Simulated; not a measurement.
# C2H5AlFNS: shift of H9 from C1 to S2, part 4 of 4

Wanted: the energy profile along the shift of H9 from C1 to S2, from relaxed end points and a band of images. SMILES of the start: CS[C]1(F)[NH][AlH]1.

RKS PBE0-D4/def2-SVP.

## (6) The band again, with other settings

crystal.atoms is end A as relaxed above, and neb.final_atoms is end B, turned to lie on A. With 7 inner images the band has 9 in all. The start path is listed, through a guess of the saddle.

Input file input.yaml:

```yaml
crystal:
  periodic: [false, false, false]
  atoms:
    - { symbol: C, position_ang: [-1.696779, 0.441706, -0.934139] }
    - { symbol: S, position_ang: [-1.116165, 0.547619, 0.778866] }
    - { symbol: C, position_ang: [0.333382, -0.507507, 0.695838] }
    - { symbol: F, position_ang: [-0.063498, -1.794767, 0.371687] }
    - { symbol: "N", position_ang: [1.467201, -0.082767, -0.08483] }
    - { symbol: Al, position_ang: [2.009184, -0.091683, 1.577047] }
    - { symbol: H, position_ang: [-1.84515, -0.610216, -1.214831] }
    - { symbol: H, position_ang: [-0.996507, 0.924232, -1.633215] }
    - { symbol: H, position_ang: [-2.660561, 0.966559, -0.986471] }
    - { symbol: H, position_ang: [1.403982, 0.034777, -1.091647] }
    - { symbol: H, position_ang: [3.230412, 0.114948, 2.542296] }
basis:
  gaussian: { orbitals: def2-SVP }
hamiltonian:
  xc: pbe0
  dispersion: d4
neb:
  order_check: false
  images: 7
  f_tol: 0.05
  max_iterations: 45
  optimiser: fire
  climbing: immediate
  final_atoms:
    - { symbol: C, position_ang: [-1.19713417, 0.619186, -1.46736676] }
    - { symbol: S, position_ang: [-1.13969892, 0.69866303, 0.17963194] }
    - { symbol: C, position_ang: [0.18415937, -0.49798378, 0.77078327] }
    - { symbol: F, position_ang: [-0.3971403, -1.75123667, 0.77269806] }
    - { symbol: "N", position_ang: [1.32706926, -0.3614865, -0.06180813] }
    - { symbol: Al, position_ang: [1.8806694, -0.04470439, 1.57305323] }
    - { symbol: H, position_ang: [-1.4790476, -0.29729587, -1.98649709] }
    - { symbol: H, position_ang: [-1.25136541, 1.58633738, -1.96409382] }
    - { symbol: H, position_ang: [-2.13701214, -0.04622825, 0.79191541] }
    - { symbol: H, position_ang: [1.17680213, -0.30371919, -1.07313182] }
    - { symbol: H, position_ang: [3.09819939, 0.34136924, 2.48541671] }
  initial_path:
    images:
      - { positions_ang: [[-1.696779, 0.441706, -0.934139], [-1.116165, 0.547619, 0.778866], [0.333382, -0.507507, 0.695838], [-0.063498, -1.794767, 0.371687], [1.467201, -0.082767, -0.08483], [2.009184, -0.091683, 1.577047], [-1.84515, -0.610216, -1.214831], [-0.996507, 0.924232, -1.633215], [-2.660561, 0.966559, -0.986471], [1.403982, 0.034777, -1.091647], [3.230412, 0.114948, 2.542296]] }
      - { positions_ang: [[-1.70588171, 0.39156256, -0.96643107], [-1.13314599, 0.58192888, 0.73150996], [0.32468452, -0.46038195, 0.63168375], [0.01202483, -1.76008293, 0.32526803], [1.44126421, 0.01526133, -0.16205019], [1.96119367, -0.00914188, 1.5598676], [-1.86893535, -0.65850051, -1.20155245], [-0.99752119, 0.84787442, -1.68676132], [-2.64064911, 1.04452347, -0.7606018], [1.539042, -0.07823247, -1.02130575], [3.13342512, 0.02809007, 2.57097426]] }
      - { positions_ang: [[-1.71498443, 0.34141912, -0.99872314], [-1.15012698, 0.61623877, 0.68415391], [0.31598705, -0.4132569, 0.56752951], [0.08754766, -1.72539886, 0.27884905], [1.41532742, 0.11328965, -0.23927039], [1.91320335, 0.07339924, 1.5426882], [-1.89272071, -0.70678503, -1.1882739], [-0.99853539, 0.77151685, -1.74030764], [-2.62073721, 1.12248794, -0.53473261], [1.67410201, -0.19124193, -0.95096451], [3.03643824, -0.05876785, 2.59965251]] }
      - { positions_ang: [[-1.72408714, 0.29127568, -1.0310152], [-1.16710797, 0.65054865, 0.63679787], [0.30728957, -0.36613185, 0.50337526], [0.16307049, -1.69071479, 0.23243008], [1.38939062, 0.21131798, -0.31649058], [1.86521302, 0.15594036, 1.52550879], [-1.91650606, -0.75506954, -1.17499534], [-0.99954958, 0.69515927, -1.79385397], [-2.60082532, 1.20045242, -0.30886341], [1.80916201, -0.3042514, -0.88062326], [2.93945136, -0.14562578, 2.62833077]] }
      - { positions_ang: [[-1.73318986, 0.24113223, -1.06330727], [-1.18408896, 0.68485854, 0.58944183], [0.29859209, -0.3190068, 0.43922102], [0.23859332, -1.65603072, 0.1860111], [1.36345383, 0.3093463, -0.39371078], [1.8172227, 0.23848148, 1.50832939], [-1.94029142, -0.80335405, -1.16171679], [-1.00056378, 0.61880169, -1.84740029], [-2.58091342, 1.27841689, -0.08299422], [1.94422202, -0.41726086, -0.81028201], [2.84246448, -0.23248371, 2.65700902]] }
      - { positions_ang: [[-1.59917594, 0.33564568, -1.16432214], [-1.17299145, 0.68830966, 0.48698936], [0.26998391, -0.36375104, 0.52211158], [0.07965991, -1.67983221, 0.33268284], [1.35435769, 0.1416381, -0.31073512], [1.83308437, 0.16768501, 1.52451035], [-1.82498046, -0.67683951, -1.36791187], [-1.06326419, 0.86068561, -1.87657367], [-2.4699381, 0.9472556, 0.13573319], [1.75236705, -0.38887544, -0.87599446], [2.90639821, -0.08902047, 2.61411094]] }
      - { positions_ang: [[-1.46516202, 0.43015912, -1.26533701], [-1.16189394, 0.69176078, 0.38453688], [0.24137573, -0.40849529, 0.60500215], [-0.07927349, -1.7036337, 0.47935458], [1.34526155, -0.0260701, -0.22775945], [1.84894605, 0.09688854, 1.54069131], [-1.70966951, -0.55032496, -1.57410694], [-1.1259646, 1.10256953, -1.90574706], [-2.35896278, 0.61609432, 0.35446059], [1.56051207, -0.36049002, -0.94170691], [2.97033193, 0.05444277, 2.57121286]] }
      - { positions_ang: [[-1.33114809, 0.52467256, -1.36635188], [-1.15079643, 0.69521191, 0.28208441], [0.21276755, -0.45323953, 0.68789271], [-0.2382069, -1.72743518, 0.62602632], [1.33616541, -0.1937783, -0.14478379], [1.86480772, 0.02609207, 1.55687227], [-1.59435855, -0.42381041, -1.78030202], [-1.18866501, 1.34445346, -1.93492044], [-2.24798746, 0.28493303, 0.573188], [1.3686571, -0.33210461, -1.00741936], [3.03426566, 0.19790601, 2.52831479]] }
      - { positions_ang: [[-1.19713417, 0.619186, -1.46736676], [-1.13969892, 0.69866303, 0.17963194], [0.18415937, -0.49798378, 0.77078327], [-0.3971403, -1.75123667, 0.77269806], [1.32706926, -0.3614865, -0.06180813], [1.8806694, -0.04470439, 1.57305323], [-1.4790476, -0.29729587, -1.98649709], [-1.25136541, 1.58633738, -1.96409382], [-2.13701214, -0.04622825, 0.79191541], [1.17680213, -0.30371919, -1.07313182], [3.09819939, 0.34136924, 2.48541671]] }
```

Launch:

```
dft run input.yaml --threads 2 --pin off --max-ram 3072MiB --backend cpu --events-out ev --progress --plain --runs-dir out
```

What it wrote:

```text
Warning: RAYON_NUM_THREADS=2 ignored (pool sized by the plan → 2); use --threads N
Engine: dft, aarch64-unknown-linux-gnu
Functional definition: PBE0
  parameter a = 0.25
  parameter kappa = 0.804
  parameter beta = 0.06672455060314922
  exchange = (1 - a)*pbe_x(kappa = kappa, mu = beta*pi^2/3) + a*exact_x
  correlation = pbe_c(beta = beta)
1249 factors; integrals over basis functions are off by at most 4.9e-4 eV
mean field evaluation 1: about -23760.6775 eV, gradient 6.2e1 eV
mean field evaluation 2: about -23728.8153 eV, gradient 1.2e2 eV
mean field evaluation 4: about -23769.2183 eV, gradient 8.9e0 eV
mean field evaluation 8: about -23769.4304 eV, gradient 6.8e-1 eV
mean field evaluation 16: about -23769.4314 eV, gradient 9.9e-5 eV
mean field -23769.43138425 eV, -873.5104918720 hartree, gradient 2.3e-5 eV, S^2 0.000000; 0 other end points of the search recorded, 0 dependent functions left out
[... 4 lines left out ...]
mean field -23766.84037990 eV, -873.4152742182 hartree, gradient 4.6e-5 eV, S^2 0.000000; 0 other end points of the search recorded, 0 dependent functions left out
[... 2 lines left out ...]
NEB end point (image 0): max|allowed force component| = 1.509e-2 eV/Å (the criterion of neb.relax_end_points is 1.000e-2)
NEB end point (image 8): max|allowed force component| = 1.600e-2 eV/Å (the criterion of neb.relax_end_points is 1.000e-2)
[... 1 line left out ...]
mean field -23768.36588898 eV, -873.4713356430 hartree, gradient 5.0e-5 eV, S^2 0.000000; 0 other end points of the search recorded, 0 dependent functions left out
[... 4 lines left out ...]
mean field -23766.36032791 eV, -873.3976326329 hartree, gradient 4.4e-5 eV, S^2 0.000000; 0 other end points of the search recorded, 0 dependent functions left out
[... 3 lines left out ...]
mean field -23765.32406846 eV, -873.3595508007 hartree, gradient 3.5e-5 eV, S^2 0.000000; 0 other end points of the search recorded, 0 dependent functions left out
[... 4 lines left out ...]
mean field -23764.07151856 eV, -873.3135204407 hartree, gradient 2.2e-5 eV, S^2 0.000000; 0 other end points of the search recorded, 0 dependent functions left out
[... 4 lines left out ...]
mean field -23763.21648728 eV, -873.2820986210 hartree, gradient 5.7e-5 eV, S^2 0.000000; 0 other end points of the search recorded, 0 dependent functions left out
[... 3 lines left out ...]
mean field -23762.40539967 eV, -873.2522917011 hartree, gradient 3.1e-5 eV, S^2 0.000000; 0 other end points of the search recorded, 0 dependent functions left out
[... 4 lines left out ...]
mean field -23764.90997230 eV, -873.3443330476 hartree, gradient 1.3e-5 eV, S^2 0.000000; 0 other end points of the search recorded, 0 dependent functions left out
[... from here on, the SCF cycles and remarks between the steps are left out, and one step in 5 is shown ...]
NEB iter   1: max|band force component| = 1.723e1 eV/Å  barrier→ = 7.0129 eV  barrier← = 4.4309 eV  CI = image 6  Δτ_max = 0.2000 Å  (268 SCF iters)
NEB iter   2: max|band force component| = 9.322e0 eV/Å  barrier→ = 5.6560 eV  barrier← = 3.0740 eV  CI = image 6  Δτ_max = 0.0372 Å  (242 SCF iters)
NEB iter   5: max|band force component| = 5.208e0 eV/Å  barrier→ = 4.6677 eV  barrier← = 2.0856 eV  CI = image 6  Δτ_max = 0.0050 Å  (229 SCF iters)
NEB iter  10: max|band force component| = 3.290e0 eV/Å  barrier→ = 4.4286 eV  barrier← = 1.8465 eV  CI = image 6  Δτ_max = 0.0042 Å  (227 SCF iters)
NEB iter  15: max|band force component| = 3.128e0 eV/Å  barrier→ = 4.3878 eV  barrier← = 1.8058 eV  CI = image 6  Δτ_max = 0.0244 Å  (198 SCF iters)
NEB iter  20: max|band force component| = 2.060e0 eV/Å  barrier→ = 4.2959 eV  barrier← = 1.7139 eV  CI = image 6  Δτ_max = 0.0587 Å  (221 SCF iters)
NEB iter  25: max|band force component| = 2.152e0 eV/Å  barrier→ = 4.1085 eV  barrier← = 1.5265 eV  CI = image 6  Δτ_max = 0.0114 Å  (223 SCF iters)
NEB iter  30: max|band force component| = 8.555e-1 eV/Å  barrier→ = 4.0303 eV  barrier← = 1.4483 eV  CI = image 6  Δτ_max = 0.0267 Å  (217 SCF iters)
NEB iter  35: max|band force component| = 1.215e0 eV/Å  barrier→ = 3.9146 eV  barrier← = 1.3326 eV  CI = image 6  Δτ_max = 0.0454 Å  (218 SCF iters)
NEB iter  40: max|band force component| = 3.516e-1 eV/Å  barrier→ = 3.8858 eV  barrier← = 1.3038 eV  CI = image 6  Δτ_max = 0.0209 Å  (197 SCF iters)
NEB iter  45: max|band force component| = 2.535e-1 eV/Å  barrier→ = 3.8791 eV  barrier← = 1.2971 eV  CI = image 6  Δτ_max = 0.0221 Å  (187 SCF iters)
[...]
this run last wrote the band of iteration 45 to <dir>
Error: NEB band did not converge after 45 iterations: max|band force component| = 2.53e-1 eV/Å (threshold 5.0e-2); raise `neb.max_iterations` in a new run, which can start from the last band evaluated (`neb.initial_path`, with `crystal.atoms` and `neb.final_atoms` set to its first and last images), add images, or start from endpoints closer to local minima. Where this run's directory can be resumed (`checkpoint.write`), a resume goes on for up to `neb.max_iterations` more; to start a new run from the last band, take its images' positions from the `neb_iteration` event of iteration 45 (`data.images[].positions_ang`), in the event stream of the run that computed that iteration (not this run's, if it was resumed behind it). With `checkpoint.write`, `steps/00-neb/state/checkpoint.json` in the run directory holds the last saved band, under `neb.evaluated.images[].positions_ang` (a band under a hybrid functional on support functions is neither saved nor resumed: `neb.initial_path` says where its path is): check the last entry of `neb.iterations` there, which is earlier than 45 if that iteration was not saved or its write failed. If the band's step has no `state` directory and holds `state.next`, a write was cut short, and the file is under `state.next` instead (behind a loss of power it can be under `state.prev`)
this run wrote the band of iteration 45 to <dir> as well, whether or not its events were kept: a new run's `neb.initial_path` can list its `images[].positions_ang`
a run's events are kept only if it was started with --events-out <file>, and are in that file
```

Run time: 32 min. Hardware: 2 threads of Arm Neoverse N1, shared host; peak memory 0.32 GiB.

## (7) Images and barrier

The run ended unconverged after 45 band iterations. The table shows its last band, which is no minimum-energy path. The 7 inner images lie between the fixed ends 0 and 8. Energy is taken from image 0, and the path length is the program's own coordinate along the band.

| image | path (Å) | energy (eV) | H9–C1 (Å) | H9–S2 (Å) | band force (eV/Å) |
| --- | --- | --- | --- | --- | --- |
| 0 | 0.000 | 0.0000 | 1.10 | 2.38 | - |
| 1 | 0.289 | 0.0085 | 1.10 | 2.38 | 0.051 |
| 2 | 0.570 | 0.0384 | 1.10 | 2.38 | 0.156 |
| 3 | 0.908 | 0.0488 | 1.10 | 2.34 | 0.253 |
| 4 | 1.358 | 0.3212 | 1.09 | 2.13 | 0.221 |
| 5 | 1.881 | 2.0298 | 1.21 | 1.75 | 0.205 |
| 6* | 2.436 | 3.8791 | 1.68 | 1.41 | 0.050 |
| 7 | 3.365 | 2.6642 | 2.41 | 1.37 | 0.124 |
| 8 | 4.267 | 2.5820 | 2.54 | 1.39 | - |

The star marks the climbing image.

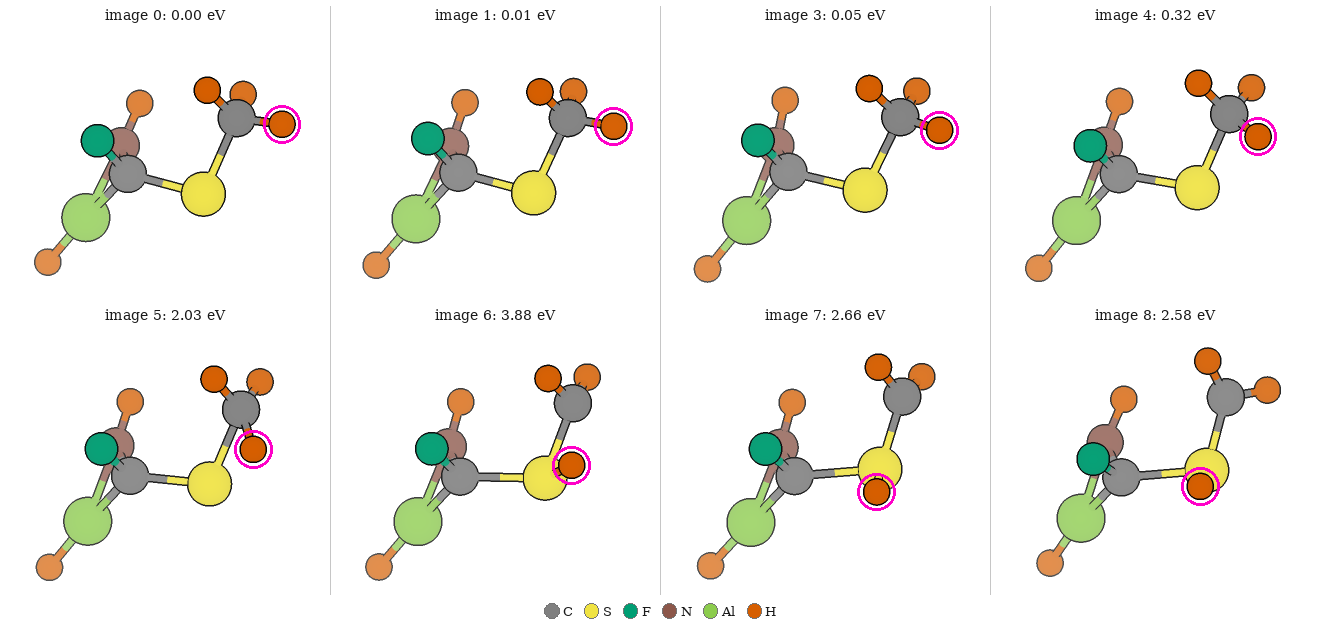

The images of the last band, seen from a free direction. Ringed: H9. Sticks join atoms closer than a bonding distance in each image.

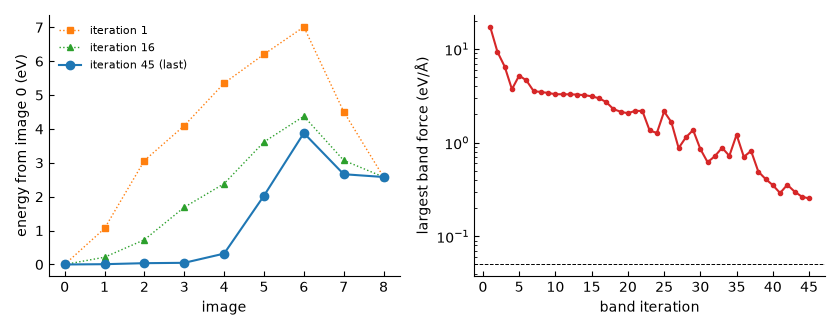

Left: energy of each image for early iterations and the last one (lines only join the points; early values far above the last band run off the scale). Right: the largest band force by iteration, with the threshold dashed.

## (8) Summary of results

What follows sums up all 4 parts.

```
                                  quantity                                             value
                                     end A                          12 moves, 1.319 eV lower
                                     end B                          17 moves, 4.613 eV lower
                          first band: band                 not converged after 45 iterations
first band: highest image of the last band  2.58 eV above image 0 (no barrier of the system)
                               second band      not converged, 45 iterations, 7 inner images
               time, first and second band                                 32 min and 32 min
```

**Reading.** In the first band: the band did not converge, so no barrier can be quoted. Its largest force still stood at 4.04 eV/Å, against a threshold of 0.05. By distance, end A alone has C1–H9 and end B alone has S2–H9.
